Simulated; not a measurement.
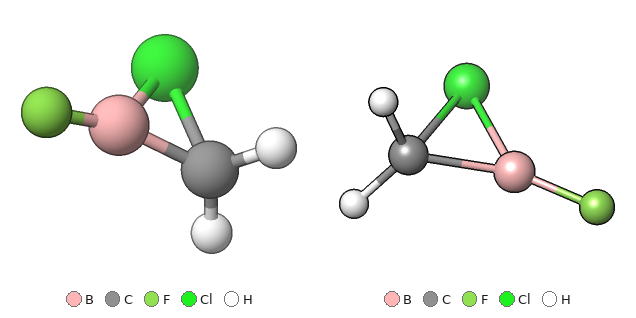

Two views of one molecule.

The species has charge +1 and is a spin singlet. The geometry was computed by an optimisation with PBE0-D4/def2-TZVP. No frequency run is at hand to confirm it as a minimum.

Which formula does it have?

CH₂BClF⁺, 6 atoms: 1 carbon, 2 hydrogen, 1 boron, 1 chlorine and 1 fluorine.

How many atoms are distinct by symmetry?

5: 1 B, 1 C, 1 F, 1 Cl, 2 H.

What is the point group of this geometry?

Cs.

Count the bonded pairs by element.

2 C–H, 1 C–B, 1 B–Cl, 1 B–F, 1 C–Cl. Sticks follow a distance rule.

Cost: the PBE0-D4/def2-TZVP run behind this (6 atoms in its input) needed 24 s of wall time on 2 threads of Arm Neoverse V1. The host was shared, so the time is rough. The program was a development build.
